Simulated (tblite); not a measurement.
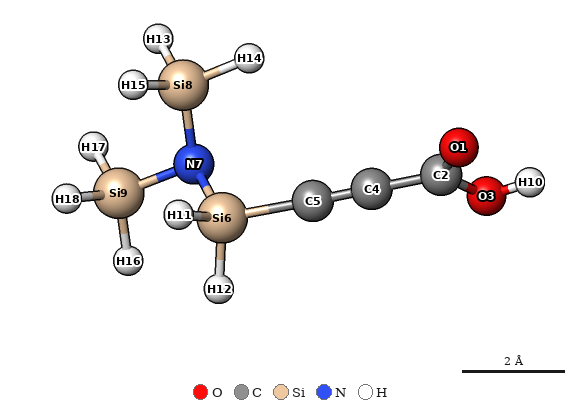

This is the input geometry for a relaxation of C3H9NO2Si3. The picture is a ball-and-stick view, seen at a tilt.

Level of theory: GFN2-xTB geometry optimisation, gas phase (tblite 0.8.0).

```xyz
18

O     4.1600    2.0108    1.0255
C     3.7356    1.2335    0.1792
O     4.4196    0.9678   -0.9451
C     2.5110    0.5054    0.3149
C     1.4795   -0.1114    0.4427
Si   -0.1321   -1.0369    0.6005
N    -1.3258   -0.4074   -0.4110
Si   -1.8583    1.0871    0.1722
Si   -2.6219   -1.4884   -0.4684
H     5.1978    1.5406   -0.8759
H    -0.5802   -1.0465    2.0150
H     0.1401   -2.4476    0.2290
H    -2.9071    1.6230   -0.7320
H    -0.7418    2.0513    0.1728
H    -2.4291    0.9724    1.5379
H    -2.1790   -2.7734   -1.0305
H    -3.6765   -0.9484   -1.3642
H    -3.2006   -1.7257    0.8789
```

**Where does the relaxation end?**

After 90 geometry steps the energy has fallen by 0.669 eV. The largest moves after the best rigid fit, 0.53 Å, are those of H11 and H18. By element the largest moves are H 0.53 Å, N 0.49 Å, O 0.36 Å, Si 0.32 Å, C 0.19 Å. Some distances before and after: N7–Si8 1.690 → 1.752 Å, Si6–N7 1.687 → 1.741 Å, Si9–H17 1.485 → 1.460 Å, Si6–H12 1.484 → 1.462 Å. Bond angles that change, for instance: Si6–N7–Si9 108.9° → 119.0°, Si8–N7–Si9 109.6° → 119.4°, Si6–N7–Si8 110.2° → 119.7°.

History of the run:

```
step  E − E(0), eV
   0        0.0000
   1       -0.2432
   2       -0.2856
   3       -0.3171
   4       -0.3420
   5       -0.3850
   6       -0.4182
   7       -0.4355
   8       -0.4455
   9       -0.4766
  10       -0.5138
  14       -0.6081
  18       -0.6383
  23       -0.6475
  27       -0.6515
  31       -0.6528
  35       -0.6543
  39       -0.6563
  44       -0.6587
  48       -0.6612
  52       -0.6633
  56       -0.6655
  61       -0.6671
  65       -0.6675
  69       -0.6677
  73       -0.6681
  77       -0.6684
  82       -0.6687
  86       -0.6688
  90       -0.6690
```

Final geometry:

```xyz
18

O     3.8843    2.2099    0.9037
C     3.5678    1.3221    0.1549
O     4.2583    1.0086   -0.9508
C     2.4173    0.4756    0.3311
C     1.4299   -0.1919    0.5227
Si   -0.0657   -1.2532    0.8266
N    -1.4395   -0.5116    0.0558
Si   -1.7055    1.2118    0.2266
Si   -2.7407   -1.5281   -0.5203
H     5.0263    1.5949   -1.0392
H    -0.2451   -1.3540    2.2801
H     0.1779   -2.5498    0.1960
H    -2.5520    1.6230   -0.8912
H    -0.4034    1.8667    0.1768
H    -2.3822    1.4781    1.5006
H    -2.1325   -2.6995   -1.1494
H    -3.5158   -0.7552   -1.4867
H    -3.5883   -1.9412    0.6043
```

After the run, drawn alike:

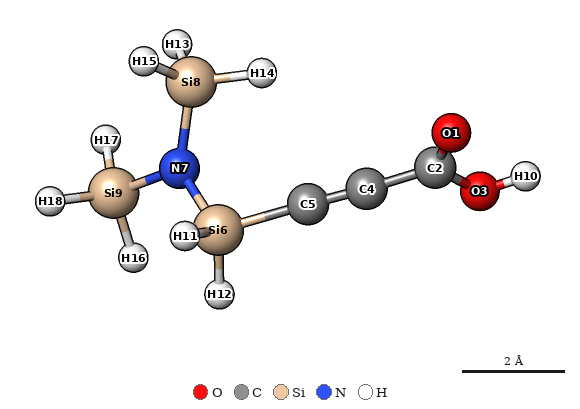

Timing: the GFN2-xTB geometry optimisation behind this (18 atoms in its input) took 1.6 s (wall time) on one thread of Arm Neoverse N1, with a peak memory of 0.18 GiB. The host was shared, so the time is rough.
